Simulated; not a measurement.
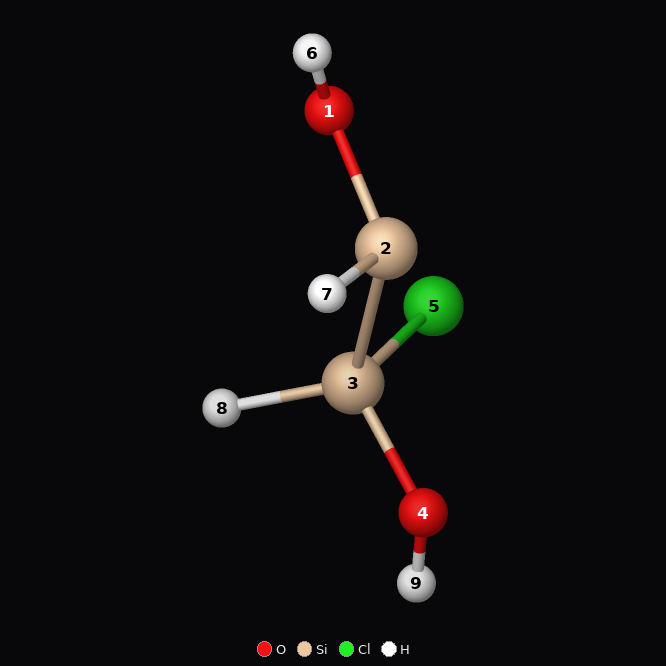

Atoms carry their numbers in the input. State: neutral, doublet. Computed geometry: PBE0-D4/def2-TZVP optimisation. No frequency run is at hand to confirm it as a minimum.

Estimate the angles Si2–O1–H6, O1–Si2–Si3, O1–Si2–H7, Si3–Si2–H7, Si2–Si3–O4, Si2–Si3–Cl5, Si2–Si3–H8, O4–Si3–Cl5, O4–Si3–H8, Cl5–Si3–H8, Si3–O4–H9.

```json
{"angle": "Si2–O1–H6", "degrees": "117.5"}
{"angle": "O1–Si2–Si3", "degrees": "107.6"}
{"angle": "O1–Si2–H7", "degrees": "110.2"}
{"angle": "Si3–Si2–H7", "degrees": "112.9"}
{"angle": "Si2–Si3–O4", "degrees": "104.5"}
{"angle": "Si2–Si3–Cl5", "degrees": "108.4"}
{"angle": "Si2–Si3–H8", "degrees": "117.5"}
{"angle": "O4–Si3–Cl5", "degrees": "111.3"}
{"angle": "O4–Si3–H8", "degrees": "110.7"}
{"angle": "Cl5–Si3–H8", "degrees": "104.5"}
{"angle": "Si3–O4–H9", "degrees": "118.2"}
```

Cost: the PBE0-D4/def2-TZVP relaxation behind this (9 atoms in its input) took 82 s of wall time on one NVIDIA H100 GPU, with 2 threads of AMD EPYC 7R13. The host and GPU were shared, so the time is rough. The program was a development build.
